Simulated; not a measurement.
# BH6NSi2: what the fields show

```yaml
atoms:
  - { symbol: Si, position_ang: [-1.4174, 0.8532, -0.8064] }
  - { symbol: Si, position_ang: [-0.1409, -0.7426, 0.3189] }
  - { symbol: B, position_ang: [1.3744, -0.3602, 1.4676] }
  - { symbol: N, position_ang: [1.6090, -0.5807, 0.1334] }
  - { symbol: H, position_ang: [-1.4653, 0.5966, -2.2731] }
  - { symbol: H, position_ang: [-2.8138, 0.8378, -0.2907] }
  - { symbol: H, position_ang: [-0.8345, 2.2029, -0.5797] }
  - { symbol: H, position_ang: [-0.6431, -2.1277, 0.0929] }
  - { symbol: H, position_ang: [2.0178, -0.1160, 2.4351] }
  - { symbol: H, position_ang: [2.3970, -0.6147, -0.4950] }
```

Geometry: PBE0-D4/def2-TZVP.

Level of theory: RKS PBE0-D4/def2-TZVPP.

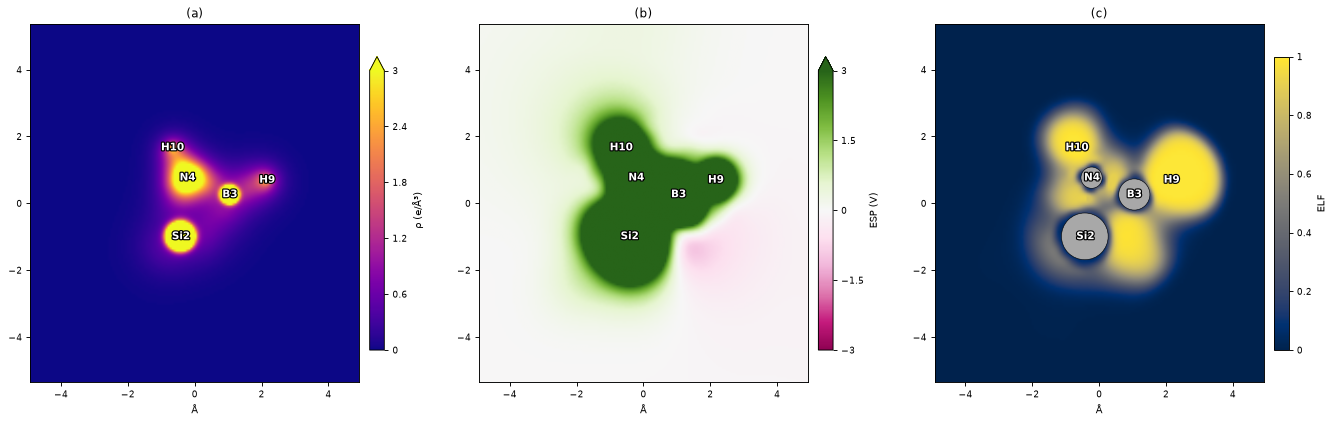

Figure 1. (a) electron density; (b) electrostatic potential; (c) electron localisation function on the plane of atoms Si2, N4 and B3. Grey discs cover the atomic cores in the ELF map.

Q: Read the bonding off the picture.

A: Atoms in the plane: Si, B, N and H. B–N (1.37 Å): ρ is about 2 e/Å³ halfway; the ELF peaks at about 0.90 between the atoms, as expected for a short, strongly polar bond. Si–N (1.77 Å): ρ at the midpoint is about 0.93 e/Å³; the ELF peaks at about 0.85 between the atoms; a shared but strongly polarised pair. Si–B (1.94 Å): ρ is about 0.71 e/Å³ halfway; the ELF peaks at about 0.70 between the atoms. N–H (1.01 Å): ρ at the midpoint is about 2.9 e/Å³; the ELF climbs to about 1 towards the hydrogen, as it does in any bond to H (a covalent bond by its length). B–H (1.19 Å): the density is about 1.3 e/Å³ at the midpoint; the ELF climbs to about 1 towards the hydrogen; an ordinary covalent bond to hydrogen. In this plane, outside the dense part of the molecule, the potential is most negative (−1.0 V) near H9.

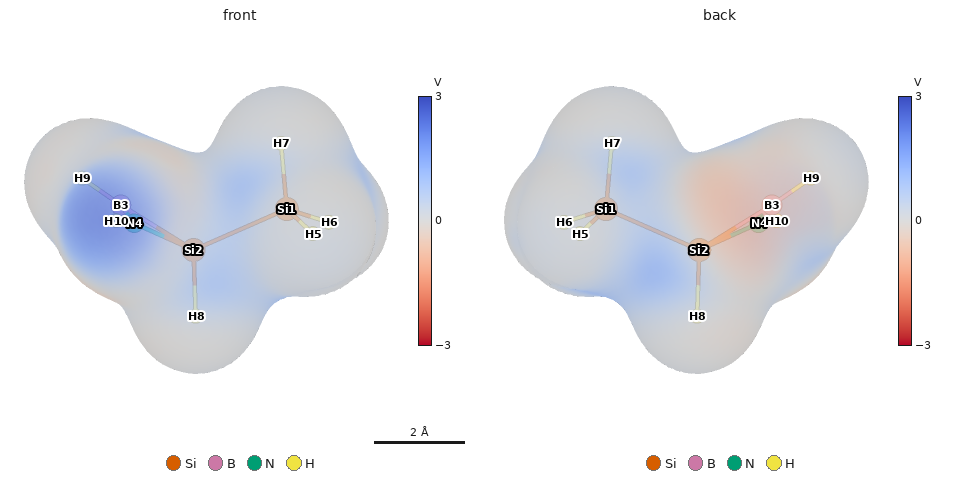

Figure 2. The molecular electrostatic potential painted on the density surface at 0.002 e/bohr³, seen from the front and from behind; the colour scale runs from red (negative) to blue (positive).

Q: Describe the electrostatic potential map.

A: The most negative region (about −0.8 V, or −18 kcal/mol for a unit charge) lies over H9, the most positive (about +2.1 V, or +48 kcal/mol for a unit charge) over H10.

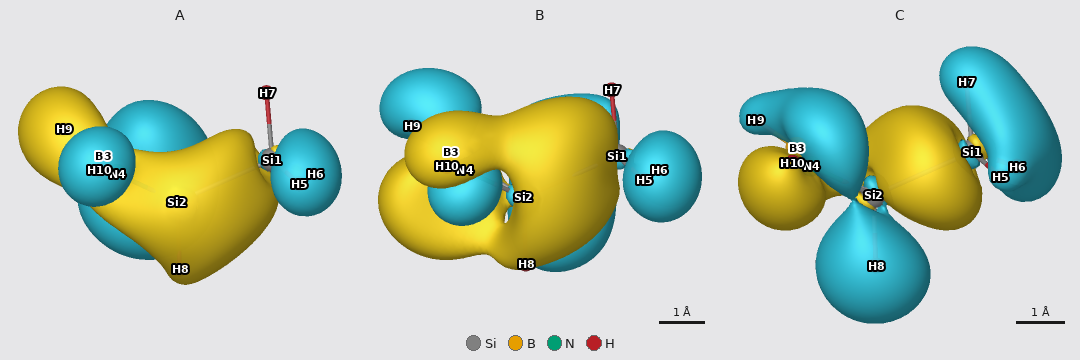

Figure 3. Three frontier orbitals at ±0.06 Å⁻³ᐟ² (yellow and cyan are the two phases), in no order.

Q: Which picture is the HOMO−1, the HOMO and the LUMO?

A: C is the HOMO−1 (−7.90 eV). It lies mainly on Si2 (about 25 %), Si1 (about 20 %), N4 (about 20 %), H8 (about 15 %) and B3 (about 5 %). A is the HOMO (−6.97 eV). By Hirshfeld shares it lies mainly on Si2 (about 40 %), B3 (about 30 %), N4 (about 10 %) and Si1 (about 10 %). B is the LUMO (−0.66 eV). By Hirshfeld shares it lies mainly on Si2 (about 35 %), Si1 (about 20 %), B3 (about 20 %) and N4 (about 10 %).

Q: What is the HOMO–LUMO gap?

A: 6.31 eV between the orbital energies.

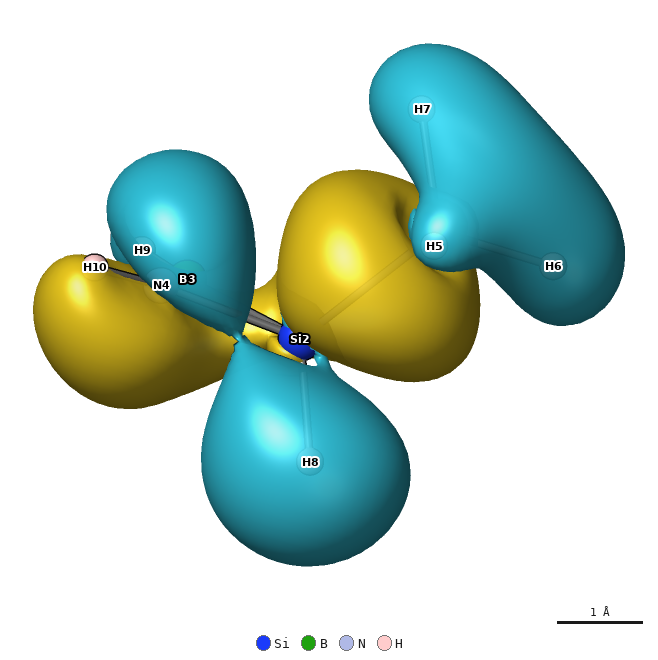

Figure 4. The HOMO−1 at ±0.06 Å⁻³ᐟ² (yellow and cyan are the two phases), seen at a tilt.

Q: What is the character of this orbital?

A: Its weight (Hirshfeld) is mainly on Si2 (about 25 %), Si1 (about 20 %), N4 (about 20 %), H8 (about 15 %) and B3 (about 5 %). Its energy is −7.90 eV.

Run time: the PBE0-D4/def2-TZVPP single point behind this (10 atoms in its input) took 4.2 s of wall time on 2 threads of Arm Neoverse V1. The command was `dft run in.yaml --threads 2 --pin off --events-out ev --progress --plain --max-ram 4352MiB`. The host was shared, and the program was a development build.
